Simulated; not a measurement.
# Squeezing and shearing random fluorite-type alloy of CaF2 and CdF2 (96 atoms): runs compared

Aim: relax random fluorite-type alloy of CaF2 and CdF2 (96 atoms), then change its volume and shape to read moduli from the stress.

Computed with an electronic-structure code: Kohn-Sham DFT, revPBE, PAW (set soft_2), plane waves.

### 1. The cell as built

The cell holds 96 atoms: 20 Ca, 64 F and 12 Cd. Its edges and angles: a = 10.871 Å, b = 10.871 Å, c = 10.871 Å, α = 90.0°, β = 90.0°, γ = 90.0°. It derives from CaF2 (fluorite-type) and CdF2, repeated 2×2×2. Fluorite-type CaF2, 2 x 2 x 2 conventional cells, 12 of 32 Ca sites given to Cd at random (x = 0.375), lattice by Vegard's rule (a = 5.436 Å); every coordinate displaced by a Gaussian of 0.09 Å.

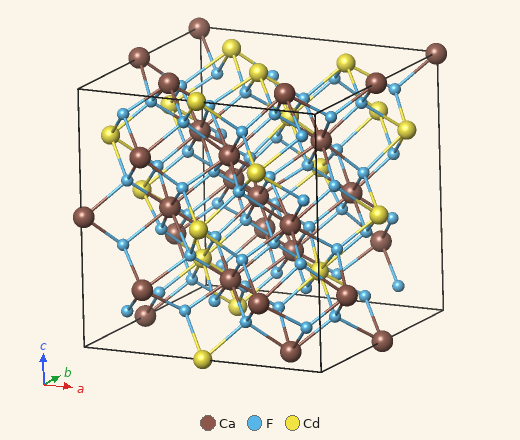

The cell as built. Some periodic images of atoms are drawn too.

Limits known from the start: The Brillouin zone is sampled at Γ only.

### 2. The reference run

The reference is a single point at the end of the relaxation.

Every strained cell starts from the geometry of this run, and its atoms are relaxed with the cell held.

Its input, with most atom lines left out:

```yaml
crystal:
  lattice:
    - [11.14923, -0.00044, -0.00031]
    - [-0.00044, 11.14892, 0.00202]
    - [-0.00031, 0.00202, 11.14882]
  atoms:
    - { symbol: Ca, position: [0.99962, 0.99837, 0.99915] }
    - { symbol: F, position: [0.12481, 0.12376, 0.12447] }
    - { symbol: F, position: [0.37453, 0.37374, 0.37434] }
    - { symbol: Ca, position: [0.99977, 0.24914, 0.24972] }
    - { symbol: F, position: [0.12475, 0.3739, 0.37457] }
    - { symbol: F, position: [0.37497, 0.12358, 0.12451] }
    - { symbol: Ca, position: [0.25009, 0.9986, 0.24947] }
    [... atom lines 8 to 96 left out ...]
kpoints:
  mp_grid: { grid: [1, 1, 1] }
hamiltonian:
  xc: revpbe
scf:
  occupations: { method: fixed }
output:
  forces: true
  stress: true
  populations: intrinsic
  dos:
    method: { smearing: { sigma: 0.1 } }
    de: 0.1
    projected: { site_lists: { Ca: [Ca], Cd: [Cd], F: [F] } }
  eigenvalues: true
  write_density: true
  write_potential: true
  volumetric_format: npy
```

| Item | Value |
| --- | --- |
| free energy per atom | -1953.0026 eV/atom |
| r.m.s. force component | 0.00059 eV/Å |
| pressure | 0.02308 GPa |

Filled and empty levels are parted by 4.46 eV at Γ alone; the mesh holds the band edges only if they fold onto it, so the gap at this level can be narrower or closed, while semilocal functionals tend to narrow gaps against experiment.

### 3. The runs

Each row is one run, on 4 threads of Arm Neoverse V1, shared host. The free energy is the program's total, comparable only between runs with the same functional, potentials and atoms.

| run | atoms | outcome | ionic steps, all passes | free energy (eV) | time | host memory (GiB) |
| --- | --- | --- | --- | --- | --- | --- |
| Single point at the start | 96 | converged | - | -187478.304 | 20 s | 1.9 |
| Cell and atoms relaxed | 96 | converged | 8 | -187488.248 | 2.9 min | 2.0 |
| Single point at the relaxed geometry | 96 | converged | - | -187488.248 | 44 s | 2.1 |
| Volume -3 % | 96 | converged | 2 | -187487.905 | 54 s | 2.1 |
| Volume +3 % | 96 | converged | 2 | -187487.970 | 54 s | 2.2 |
| Volume -6 % | 96 | converged | 2 | -187486.948 | 51 s | 2.0 |
| Volume +6 % | 96 | converged | 2 | -187487.195 | 54 s | 2.3 |
| Volume -10 % | 96 | converged | 2 | -187484.347 | 56 s | 1.9 |
| Stretched by 1 % along x | 96 | converged | 2 | -187488.176 | 53 s | 2.2 |
| Compressed by 1 % along x | 96 | converged | 2 | -187488.178 | 55 s | 2.1 |
| Sheared by 2 % in xy | 96 | converged | 2 | -187488.202 | 52 s | 2.1 |

In some runs the program notes that the SCF threshold is loose for the stress.

### 4. Pressure against volume

Atoms are relaxed at each volume, in the scaled cell.

| volume change (%) | volume (Å³/atom) | energy change (meV/atom) | pressure (GPa) | largest move on relaxing (Å) | bonds | gap (eV) |
| --- | --- | --- | --- | --- | --- | --- |
| -10 | 12.992 | 40.63 | 9.84 | 0.01 | 256 | 4.94 |
| -6 | 13.569 | 13.54 | 5.25 | 0.00 | 256 | 4.76 |
| -3 | 14.003 | 3.57 | 2.41 | 0.00 | 256 | 4.61 |
| +0 | 14.436 | 0.00 | 0.02 | - | 256 | 4.46 |
| +3 | 14.869 | 2.90 | -2.00 | 0.00 | 256 | 4.32 |
| +6 | 15.302 | 10.97 | -3.72 | 0.00 | 256 | 4.18 |

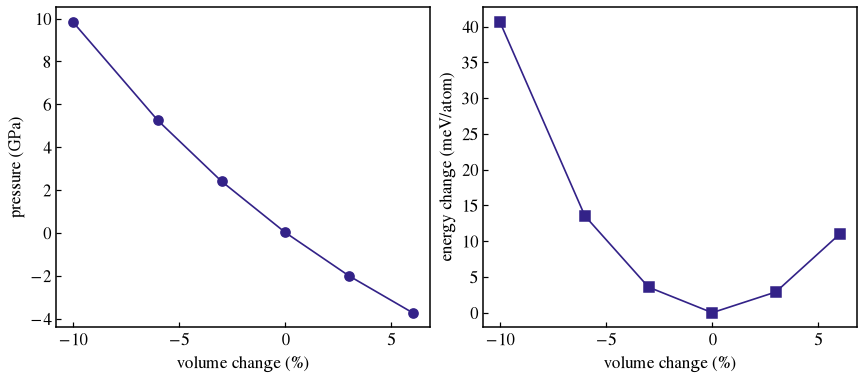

Pressure and energy against volume.

### 5. Uniaxial strain and shear

Stress (GPa, compression positive) less that of the relaxed cell, atoms relaxed:

| strain | xx | yy | zz | xy | energy change (meV/atom) |
| --- | --- | --- | --- | --- | --- |
| stretched by 1 % along x | -1.415 | -0.365 | -0.366 | 0.000 | 0.75 |
| compressed by 1 % along x | 1.468 | 0.392 | 0.393 | 0.000 | 0.73 |
| sheared by 2 % in xy | 0.034 | 0.034 | 0.029 | -0.428 | 0.48 |

### 6. What came out

The bulk modulus, from the slope of pressure against ln V over the three points nearest the relaxed volume, is 73.5 GPa; a quadratic over all points gives a pressure derivative of about 4.9. The gap goes from 4.94 eV at the smallest volume to 4.18 eV at the largest, -4.7 eV per unit of ln V by a straight line, on the run's k-points. In the Cartesian axes of the cell, finite differences give C11 = 144, C12 = 37.8, C13 = 37.9 and C66 = 21.4 GPa (the shear of 2 % is the engineering strain, εxy = 0.01). The mean of C11, C12 and C13, which equals the bulk modulus in a cubic or isotropic solid, is 73.3 GPa: it agrees with the bulk modulus within 10 %.

Caveats: Strains are finite and relaxations stop at the force tolerance of the input, which can leave moduli too stiff; they are those of a static cell at zero temperature. Volumes are changed with the cell's shape held, so in an anisotropic solid the modulus lies over the one under free hydrostatic load. The program notes that the SCF threshold of the relaxations is loose for the stress. The host structure and its lattice constant were typed by rule, without a check against the phase diagram.

The DFT runs together took 11 min of wall time.

[Logs are printed without paths, hosts, clocks, repeated set-up lines and the standing remarks that a program may print on its own settings, such as how far it seeks lower states.]

[Hosts, paths, dates, database ids (printed as entryN), source tags and the programs' standing remarks are cut or masked in the printed files.]
